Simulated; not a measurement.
## Molecular dynamics, with input and output: SiH3Cl3O (part 1 of 3)

The run: molecular dynamics of SiH3Cl3O. Method and program: RKS r2SCAN/6-31G*.

It belongs to a series of runs on one base structure; here: dynamics from the highest image of the converged band. Figures and captions count atoms from 1; the log counts them from 0 in places.

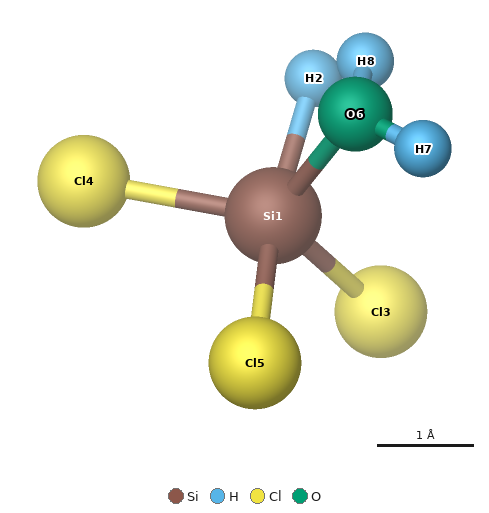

Figure 1. The input geometry (ball-and-stick view, seen at an oblique angle; atoms are numbered from 1 in the order of the input).

**Input file**
```yaml
crystal:
  periodic: [false, false, false]
  atoms:
    - { symbol: Si, position_ang: [-0.366649, 0.087967, -0.160576] }
    - { symbol: H, position_ang: [-0.192692, 0.904032, 1.294905] }
    - { symbol: Cl, position_ang: [1.52478, -0.700236, 0.127309] }
    - { symbol: Cl, position_ang: [-0.522731, 1.887978, -1.146354] }
    - { symbol: Cl, position_ang: [-1.05278, -1.226106, -1.659906] }
    - { symbol: O, position_ang: [-1.713536, -0.432347, 0.957987] }
    - { symbol: H, position_ang: [-1.940326, -1.378444, 1.065207] }
    - { symbol: H, position_ang: [-0.997468, 0.227454, 1.615929] }
basis:
  gaussian: { orbitals: "6-31G*" }
hamiltonian:
  xc: r2scan
md:
  timestep: 0.5
  n_steps: 200
  ensemble: nve
  temperature: 100.0
  initial_velocities: maxwell_boltzmann
  seed: 6376
```

Machine: 4 threads of Arm Neoverse V1, 24 GiB of memory available, shared host.

Run as:
```bash
dft run input.yaml --threads 4 --pin off --max-ram 5120MiB --backend cpu --events-out ev --progress --plain --runs-dir out
```

**Output**
```
Engine: dft, aarch64-unknown-linux-gnu
Functional definition: r2SCAN
  parameter k0 = 0.174
  parameter k1 = 0.065
  parameter a1 = 4.9479
  exchange = r2scan_x(k0 = k0, k1 = k1, a1 = a1)
  correlation = r2scan_c
1158 factors; their error is unknown
mean field evaluation 1: about -47534.5336 eV, gradient 4.3e1 eV
mean field evaluation 2: about -47526.3793 eV, gradient 7.9e1 eV
mean field evaluation 4: about -47537.7191 eV, gradient 2.0e0 eV
mean field evaluation 8: about -47537.7311 eV, gradient 4.0e-2 eV
mean field evaluation 16: about -47537.6678 eV, gradient 7.5e-5 eV
mean field -47537.66779327 eV, -1746.9770692143 hartree, gradient 7.5e-5 eV, S^2 0.000000; 0 other end points of the search recorded, 0 dependent functions left out
the calculation of the forces begins
reference -47537.66780169 eV, -1746.9770695234 hartree; 38, 38 occupied and 59, 59 virtual orbitals, 1158 factors
md step     0: t =     0.00 fs  T =   100.0 K  F+E_penalty+E_count = -47537.66779327 eV  E_kin = 0.077556 eV  conserved = -47537.59023728 eV  (26 SCF iters)
these checks for a lower state are left out or cut short: starts, cluster_reference, orbital_swaps, neighbouring_geometries, increment
1158 factors; their error is unknown
mean field -47537.66724731 eV, -1746.9770491504 hartree, gradient 1.7e-5 eV, S^2 0.000000; 0 other end points of the search recorded, 0 dependent functions left out
the calculation of the forces begins
reference -47537.66725572 eV, -1746.9770494595 hartree; 38, 38 occupied and 59, 59 virtual orbitals, 1158 factors
md step     1: t =     0.50 fs  T =    99.3 K  F+E_penalty+E_count = -47537.66724731 eV  E_kin = 0.077016 eV  conserved = -47537.59023169 eV  (31 SCF iters)
[... from here on the SCF iterations and repeated set-up lines of each step are left out, up to the last step ...]
md step     2: t =     1.00 fs  T =    97.4 K  F+E_penalty+E_count = -47537.66573975 eV  E_kin = 0.075523 eV  conserved = -47537.59021670 eV  (30 SCF iters)
md step     3: t =     1.50 fs  T =    94.5 K  F+E_penalty+E_count = -47537.66350579 eV  E_kin = 0.073308 eV  conserved = -47537.59019747 eV  (31 SCF iters)
md step     4: t =     2.00 fs  T =    91.1 K  F+E_penalty+E_count = -47537.66084533 eV  E_kin = 0.070665 eV  conserved = -47537.59018080 eV  (30 SCF iters)
md step     5: t =     2.50 fs  T =    87.5 K  F+E_penalty+E_count = -47537.65802266 eV  E_kin = 0.067852 eV  conserved = -47537.59017070 eV  (31 SCF iters)
md step     6: t =     3.00 fs  T =    83.9 K  F+E_penalty+E_count = -47537.65519915 eV  E_kin = 0.065031 eV  conserved = -47537.59016797 eV  (31 SCF iters)
md step     7: t =     3.50 fs  T =    80.3 K  F+E_penalty+E_count = -47537.65242386 eV  E_kin = 0.062255 eV  conserved = -47537.59016934 eV  (31 SCF iters)
md step     8: t =     4.00 fs  T =    76.7 K  F+E_penalty+E_count = -47537.64968347 eV  E_kin = 0.059514 eV  conserved = -47537.59016979 eV  (31 SCF iters)
md step     9: t =     4.50 fs  T =    73.3 K  F+E_penalty+E_count = -47537.64697682 eV  E_kin = 0.056811 eV  conserved = -47537.59016579 eV  (31 SCF iters)
md step    10: t =     5.00 fs  T =    69.9 K  F+E_penalty+E_count = -47537.64437054 eV  E_kin = 0.054214 eV  conserved = -47537.59015682 eV  (32 SCF iters)
md step    11: t =     5.50 fs  T =    66.9 K  F+E_penalty+E_count = -47537.64200887 eV  E_kin = 0.051863 eV  conserved = -47537.59014551 eV  (31 SCF iters)
md step    12: t =     6.00 fs  T =    64.4 K  F+E_penalty+E_count = -47537.64007572 eV  E_kin = 0.049940 eV  conserved = -47537.59013574 eV  (31 SCF iters)
md step    13: t =     6.50 fs  T =    62.7 K  F+E_penalty+E_count = -47537.63873232 eV  E_kin = 0.048601 eV  conserved = -47537.59013142 eV  (31 SCF iters)
md step    14: t =     7.00 fs  T =    61.8 K  F+E_penalty+E_count = -47537.63805902 eV  E_kin = 0.047925 eV  conserved = -47537.59013423 eV  (30 SCF iters)
md step    15: t =     7.50 fs  T =    61.7 K  F+E_penalty+E_count = -47537.63803012 eV  E_kin = 0.047887 eV  conserved = -47537.59014295 eV  (30 SCF iters)
md step    16: t =     8.00 fs  T =    62.4 K  F+E_penalty+E_count = -47537.63853487 eV  E_kin = 0.048381 eV  conserved = -47537.59015347 eV  (30 SCF iters)
md step    17: t =     8.50 fs  T =    63.5 K  F+E_penalty+E_count = -47537.63944275 eV  E_kin = 0.049282 eV  conserved = -47537.59016029 eV  (27 SCF iters)
md step    18: t =     9.00 fs  T =    65.2 K  F+E_penalty+E_count = -47537.64069335 eV  E_kin = 0.050535 eV  conserved = -47537.59015811 eV  (29 SCF iters)
md step    19: t =     9.50 fs  T =    67.4 K  F+E_penalty+E_count = -47537.64238084 eV  E_kin = 0.052237 eV  conserved = -47537.59014354 eV  (30 SCF iters)
md step    20: t =    10.00 fs  T =    70.5 K  F+E_penalty+E_count = -47537.64480146 eV  E_kin = 0.054684 eV  conserved = -47537.59011741 eV  (30 SCF iters)
md step    21: t =    10.50 fs  T =    75.2 K  F+E_penalty+E_count = -47537.64843806 eV  E_kin = 0.058353 eV  conserved = -47537.59008481 eV  (30 SCF iters)
md step    22: t =    11.00 fs  T =    82.3 K  F+E_penalty+E_count = -47537.65388021 eV  E_kin = 0.063827 eV  conserved = -47537.59005299 eV  (29 SCF iters)
md step    23: t =    11.50 fs  T =    92.4 K  F+E_penalty+E_count = -47537.66170534 eV  E_kin = 0.071675 eV  conserved = -47537.59003009 eV  (29 SCF iters)
md step    24: t =    12.00 fs  T =   106.2 K  F+E_penalty+E_count = -47537.67235436 eV  E_kin = 0.082333 eV  conserved = -47537.59002092 eV  (29 SCF iters)
md step    25: t =    12.50 fs  T =   123.8 K  F+E_penalty+E_count = -47537.68604443 eV  E_kin = 0.096016 eV  conserved = -47537.59002818 eV  (29 SCF iters)
md step    26: t =    13.00 fs  T =   145.3 K  F+E_penalty+E_count = -47537.70272767 eV  E_kin = 0.112676 eV  conserved = -47537.59005151 eV  (29 SCF iters)
md step    27: t =    13.50 fs  T =   170.2 K  F+E_penalty+E_count = -47537.72209820 eV  E_kin = 0.132010 eV  conserved = -47537.59008861 eV  (29 SCF iters)
md step    28: t =    14.00 fs  T =   197.9 K  F+E_penalty+E_count = -47537.74363390 eV  E_kin = 0.153498 eV  conserved = -47537.59013562 eV  (29 SCF iters)
md step    29: t =    14.50 fs  T =   227.5 K  F+E_penalty+E_count = -47537.76666423 eV  E_kin = 0.176476 eV  conserved = -47537.59018793 eV  (29 SCF iters)
md step    30: t =    15.00 fs  T =   258.2 K  F+E_penalty+E_count = -47537.79045397 eV  E_kin = 0.200214 eV  conserved = -47537.59023957 eV  (29 SCF iters)
md step    31: t =    15.50 fs  T =   288.8 K  F+E_penalty+E_count = -47537.81429583 eV  E_kin = 0.224011 eV  conserved = -47537.59028511 eV  (30 SCF iters)
md step    32: t =    16.00 fs  T =   318.8 K  F+E_penalty+E_count = -47537.83759402 eV  E_kin = 0.247272 eV  conserved = -47537.59032227 eV  (30 SCF iters)
md step    33: t =    16.50 fs  T =   347.6 K  F+E_penalty+E_count = -47537.85990873 eV  E_kin = 0.269559 eV  conserved = -47537.59034991 eV  (30 SCF iters)
md step    34: t =    17.00 fs  T =   374.7 K  F+E_penalty+E_count = -47537.88096762 eV  E_kin = 0.290600 eV  conserved = -47537.59036785 eV  (30 SCF iters)
md step    35: t =    17.50 fs  T =   400.1 K  F+E_penalty+E_count = -47537.90065635 eV  E_kin = 0.310279 eV  conserved = -47537.59037760 eV  (30 SCF iters)
md step    36: t =    18.00 fs  T =   423.7 K  F+E_penalty+E_count = -47537.91899244 eV  E_kin = 0.328615 eV  conserved = -47537.59037786 eV  (28 SCF iters)
md step    37: t =    18.50 fs  T =   445.8 K  F+E_penalty+E_count = -47537.93612198 eV  E_kin = 0.345752 eV  conserved = -47537.59036964 eV  (29 SCF iters)
md step    38: t =    19.00 fs  T =   466.7 K  F+E_penalty+E_count = -47537.95231321 eV  E_kin = 0.361964 eV  conserved = -47537.59034890 eV  (29 SCF iters)
md step    39: t =    19.50 fs  T =   487.0 K  F+E_penalty+E_count = -47537.96798243 eV  E_kin = 0.377665 eV  conserved = -47537.59031693 eV  (28 SCF iters)
md step    40: t =    20.00 fs  T =   507.3 K  F+E_penalty+E_count = -47537.98368529 eV  E_kin = 0.393410 eV  conserved = -47537.59027551 eV  (29 SCF iters)
md step    41: t =    20.50 fs  T =   528.5 K  F+E_penalty+E_count = -47538.00008001 eV  E_kin = 0.409849 eV  conserved = -47537.59023086 eV  (29 SCF iters)
md step    42: t =    21.00 fs  T =   551.4 K  F+E_penalty+E_count = -47538.01784038 eV  E_kin = 0.427647 eV  conserved = -47537.59019300 eV  (29 SCF iters)
md step    43: t =    21.50 fs  T =   576.8 K  F+E_penalty+E_count = -47538.03750797 eV  E_kin = 0.447334 eV  conserved = -47537.59017384 eV  (28 SCF iters)
md step    44: t =    22.00 fs  T =   604.9 K  F+E_penalty+E_count = -47538.05932586 eV  E_kin = 0.469143 eV  conserved = -47537.59018253 eV  (29 SCF iters)
md step    45: t =    22.50 fs  T =   635.5 K  F+E_penalty+E_count = -47538.08311249 eV  E_kin = 0.492891 eV  conserved = -47537.59022108 eV  (29 SCF iters)
md step    46: t =    23.00 fs  T =   667.9 K  F+E_penalty+E_count = -47538.10824251 eV  E_kin = 0.517961 eV  conserved = -47537.59028197 eV  (29 SCF iters)
md step    47: t =    23.50 fs  T =   700.7 K  F+E_penalty+E_count = -47538.13376563 eV  E_kin = 0.543416 eV  conserved = -47537.59034996 eV  (29 SCF iters)
md step    48: t =    24.00 fs  T =   732.7 K  F+E_penalty+E_count = -47538.15863984 eV  E_kin = 0.568232 eV  conserved = -47537.59040823 eV  (28 SCF iters)
md step    49: t =    24.50 fs  T =   762.7 K  F+E_penalty+E_count = -47538.18198226 eV  E_kin = 0.591537 eV  conserved = -47537.59044523 eV  (29 SCF iters)
md step    50: t =    25.00 fs  T =   790.1 K  F+E_penalty+E_count = -47538.20323711 eV  E_kin = 0.612779 eV  conserved = -47537.59045831 eV  (30 SCF iters)
md step    51: t =    25.50 fs  T =   814.6 K  F+E_penalty+E_count = -47538.22220876 eV  E_kin = 0.631756 eV  conserved = -47537.59045306 eV  (30 SCF iters)
md step    52: t =    26.00 fs  T =   836.2 K  F+E_penalty+E_count = -47538.23897102 eV  E_kin = 0.648532 eV  conserved = -47537.59043933 eV  (29 SCF iters)
md step    53: t =    26.50 fs  T =   855.2 K  F+E_penalty+E_count = -47538.25371255 eV  E_kin = 0.663286 eV  conserved = -47537.59042672 eV  (30 SCF iters)
md step    54: t =    27.00 fs  T =   871.8 K  F+E_penalty+E_count = -47538.26659044 eV  E_kin = 0.676172 eV  conserved = -47537.59041875 eV  (30 SCF iters)
md step    55: t =    27.50 fs  T =   886.1 K  F+E_penalty+E_count = -47538.27765772 eV  E_kin = 0.687242 eV  conserved = -47537.59041596 eV  (30 SCF iters)
md step    56: t =    28.00 fs  T =   898.0 K  F+E_penalty+E_count = -47538.28687351 eV  E_kin = 0.696461 eV  conserved = -47537.59041239 eV  (27 SCF iters)
md step    57: t =    28.50 fs  T =   907.5 K  F+E_penalty+E_count = -47538.29419954 eV  E_kin = 0.703800 eV  conserved = -47537.59039953 eV  (30 SCF iters)
md step    58: t =    29.00 fs  T =   914.6 K  F+E_penalty+E_count = -47538.29973586 eV  E_kin = 0.709364 eV  conserved = -47537.59037174 eV  (30 SCF iters)
md step    59: t =    29.50 fs  T =   920.0 K  F+E_penalty+E_count = -47538.30382738 eV  E_kin = 0.713500 eV  conserved = -47537.59032718 eV  (30 SCF iters)
md step    60: t =    30.00 fs  T =   924.3 K  F+E_penalty+E_count = -47538.30708569 eV  E_kin = 0.716812 eV  conserved = -47537.59027367 eV  (30 SCF iters)
md step    61: t =    30.50 fs  T =   928.4 K  F+E_penalty+E_count = -47538.31027267 eV  E_kin = 0.720046 eV  conserved = -47537.59022624 eV  (30 SCF iters)
md step    62: t =    31.00 fs  T =   933.3 K  F+E_penalty+E_count = -47538.31406951 eV  E_kin = 0.723868 eV  conserved = -47537.59020170 eV  (30 SCF iters)
md step    63: t =    31.50 fs  T =   939.5 K  F+E_penalty+E_count = -47538.31882026 eV  E_kin = 0.728610 eV  conserved = -47537.59020990 eV  (29 SCF iters)
md step    64: t =    32.00 fs  T =   946.6 K  F+E_penalty+E_count = -47538.32438294 eV  E_kin = 0.734135 eV  conserved = -47537.59024755 eV  (29 SCF iters)
md step    65: t =    32.50 fs  T =   954.0 K  F+E_penalty+E_count = -47538.33018363 eV  E_kin = 0.739885 eV  conserved = -47537.59029826 eV  (29 SCF iters)
md step    66: t =    33.00 fs  T =   960.8 K  F+E_penalty+E_count = -47538.33546453 eV  E_kin = 0.745124 eV  conserved = -47537.59034050 eV  (29 SCF iters)
md step    67: t =    33.50 fs  T =   966.1 K  F+E_penalty+E_count = -47538.33960738 eV  E_kin = 0.749249 eV  conserved = -47537.59035796 eV  (29 SCF iters)
md step    68: t =    34.00 fs  T =   969.7 K  F+E_penalty+E_count = -47538.34238039 eV  E_kin = 0.752034 eV  conserved = -47537.59034637 eV  (29 SCF iters)
md step    69: t =    34.50 fs  T =   971.8 K  F+E_penalty+E_count = -47538.34400781 eV  E_kin = 0.753695 eV  conserved = -47537.59031235 eV  (29 SCF iters)
md step    70: t =    35.00 fs  T =   973.2 K  F+E_penalty+E_count = -47538.34505776 eV  E_kin = 0.754787 eV  conserved = -47537.59027049 eV  (29 SCF iters)
md step    71: t =    35.50 fs  T =   974.7 K  F+E_penalty+E_count = -47538.34620791 eV  E_kin = 0.755970 eV  conserved = -47537.59023785 eV  (29 SCF iters)
md step    72: t =    36.00 fs  T =   977.0 K  F+E_penalty+E_count = -47538.34797939 eV  E_kin = 0.757753 eV  conserved = -47537.59022685 eV  (29 SCF iters)
md step    73: t =    36.50 fs  T =   980.3 K  F+E_penalty+E_count = -47538.35053222 eV  E_kin = 0.760288 eV  conserved = -47537.59024375 eV  (29 SCF iters)
md step    74: t =    37.00 fs  T =   984.2 K  F+E_penalty+E_count = -47538.35357880 eV  E_kin = 0.763295 eV  conserved = -47537.59028362 eV  (29 SCF iters)
md step    75: t =    37.50 fs  T =   987.8 K  F+E_penalty+E_count = -47538.35645575 eV  E_kin = 0.766121 eV  conserved = -47537.59033439 eV  (28 SCF iters)
md step    76: t =    38.00 fs  T =   990.2 K  F+E_penalty+E_count = -47538.35832348 eV  E_kin = 0.767944 eV  conserved = -47537.59037909 eV  (29 SCF iters)
md step    77: t =    38.50 fs  T =   990.3 K  F+E_penalty+E_count = -47538.35843169 eV  E_kin = 0.768029 eV  conserved = -47537.59040314 eV  (29 SCF iters)
md step    78: t =    39.00 fs  T =   987.6 K  F+E_penalty+E_count = -47538.35634596 eV  E_kin = 0.765945 eV  conserved = -47537.59040114 eV  (29 SCF iters)
md step    79: t =    39.50 fs  T =   982.1 K  F+E_penalty+E_count = -47538.35204257 eV  E_kin = 0.761666 eV  conserved = -47537.59037697 eV  (29 SCF iters)
md step    80: t =    40.00 fs  T =   974.1 K  F+E_penalty+E_count = -47538.34584991 eV  E_kin = 0.755508 eV  conserved = -47537.59034207 eV  (29 SCF iters)
md step    81: t =    40.50 fs  T =   964.4 K  F+E_penalty+E_count = -47538.33828566 eV  E_kin = 0.747980 eV  conserved = -47537.59030612 eV  (29 SCF iters)
md step    82: t =    41.00 fs  T =   953.7 K  F+E_penalty+E_count = -47538.32990554 eV  E_kin = 0.739633 eV  conserved = -47537.59027300 eV  (29 SCF iters)
md step    83: t =    41.50 fs  T =   942.5 K  F+E_penalty+E_count = -47538.32124057 eV  E_kin = 0.731001 eV  conserved = -47537.59023978 eV  (29 SCF iters)
md step    84: t =    42.00 fs  T =   931.7 K  F+E_penalty+E_count = -47538.31283069 eV  E_kin = 0.722628 eV  conserved = -47537.59020269 eV  (29 SCF iters)
md step    85: t =    42.50 fs  T =   922.1 K  F+E_penalty+E_count = -47538.30528053 eV  E_kin = 0.715119 eV  conserved = -47537.59016108 eV  (29 SCF iters)
md step    86: t =    43.00 fs  T =   914.4 K  F+E_penalty+E_count = -47538.29926101 eV  E_kin = 0.709140 eV  conserved = -47537.59012138 eV  (29 SCF iters)
md step    87: t =    43.50 fs  T =   909.4 K  F+E_penalty+E_count = -47538.29541203 eV  E_kin = 0.705319 eV  conserved = -47537.59009346 eV  (30 SCF iters)
md step    88: t =    44.00 fs  T =   907.8 K  F+E_penalty+E_count = -47538.29417828 eV  E_kin = 0.704089 eV  conserved = -47537.59008914 eV  (29 SCF iters)
md step    89: t =    44.50 fs  T =   909.7 K  F+E_penalty+E_count = -47538.29563148 eV  E_kin = 0.705517 eV  conserved = -47537.59011497 eV  (29 SCF iters)
```

The r2SCAN/6-31G* dynamics run behind this (8 atoms in its input) needed 8.1 min of wall time on 4 threads of Arm Neoverse V1. The machine was shared, and the program was a development build.
